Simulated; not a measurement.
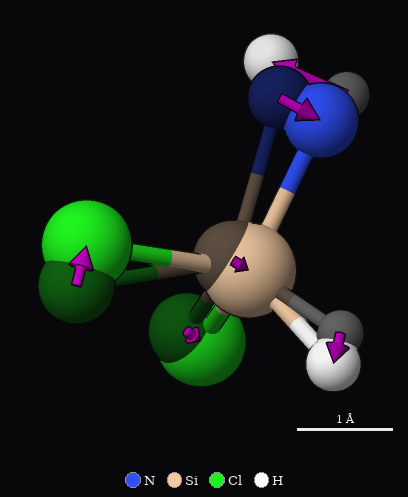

A relaxation of SiNH2Cl2 (multiplicity 2) (coarse preliminary run). The starting structure is drawn faded, the final one solid; purple arrows show the displacements, at their true length. The two geometries are superimposed by the best rigid fit.

The picture is a ball-and-stick view, seen from a free direction.

The start comes from a force field.

Computed with UKS PBE-D4/def2-SVP.

Input
```yaml
crystal:
  periodic: [false, false, false]
  atoms:
    - {symbol: N, position_ang: [1.341700, 0.060800, -0.641800]}
    - {symbol: Si, position_ang: [-0.254400, 0.145100, 0.164000]}
    - {symbol: Cl, position_ang: [-1.292500, 1.886500, -0.216700]}
    - {symbol: Cl, position_ang: [-1.395500, -1.347600, -0.488100]}
    - {symbol: H, position_ang: [1.703000, -0.824000, -0.490700]}
    - {symbol: H, position_ang: [-0.060100, 0.015300, 1.627000]}
basis:
  gaussian: {orbitals: def2-SVP}
magnetization: {spin_polarized: true, initial_magnetization: 1}
hamiltonian: {xc: pbe, dispersion: d4}
relax: {f_tol: 0.03, max_steps: 200}
```

**Atoms of which element are displaced furthest, and by how much?**

Hydrogen: up to 0.87 Å, against 0.50 Å for nitrogen.

**What did the optimiser do to the structure, and how much energy did it gain?**

The largest move after the best rigid fit is that of H5, 0.87 Å. Largest moves by element: H 0.87 Å, N 0.50 Å, Cl 0.45 Å, Si 0.20 Å. Among the contacts that change: Si2–Cl4 1.989 → 2.078 Å, N1–H5 0.968 → 1.039 Å, N1–Si2 1.790 → 1.755 Å, Si2–Cl3 2.063 → 2.078 Å. Among the angles between lasting bonds that change: N1–Si2–Cl3 113.9° → 105.9°, Cl3–Si2–Cl4 106.5° → 110.2°, Si2–N1–H5 107.8° → 110.9°. Among other motions, groups turn about N1–Si2 by about 100°. Over 13 accepted moves (17 points after the start) the energy falls by 0.316 eV. The largest force component goes from 3.6 to 0.03 eV/Å. The line search rejected the trial steps at points 6, 9, 14, 16 of the run, counted from 0.

The run behind this (6 atoms in its input) needed 34 s of wall time on 4 threads (processor not recorded). The program was a development build.
